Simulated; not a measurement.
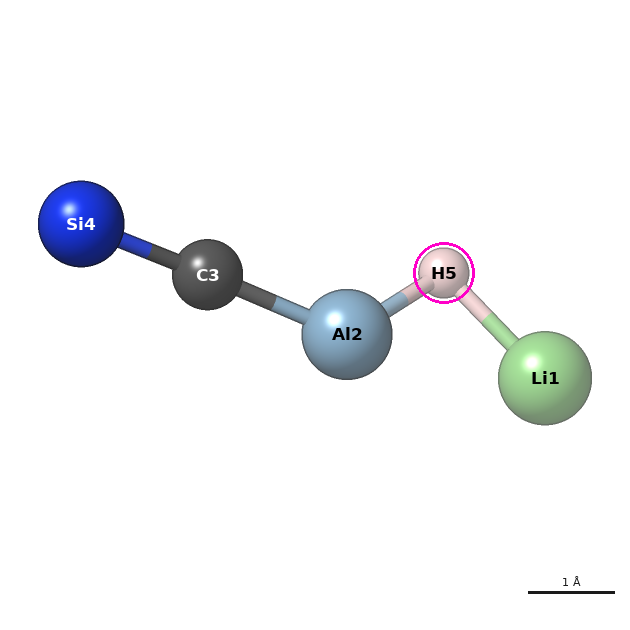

Orthographic view. Distant atoms are faded towards the background colour. State: neutral, doublet. The computed structure is the end point of a PBE-D4/def2-SVP optimisation. No frequency run is at hand to confirm it as a minimum.

> Which atoms are bonded to the circled atom?

The circled atom is H5; it is bonded to Li1, Al2.

> Which atom is nearest the viewer?

Si4, 1.1 Å in front of the mean position.

> Which two atoms are farthest apart in space?

Li1 and Si4, 6.02 Å.

> What is the shortest path along bonds from the circled atom to Si4?

H5–Al2–C3–Si4, 3 bonds; through space the two are 4.78 Å apart.

The run behind this (5 atoms in its input) took 42 s of wall time on 2 threads of Arm Neoverse V1. The host was shared, so the time is rough. The program was a development build.
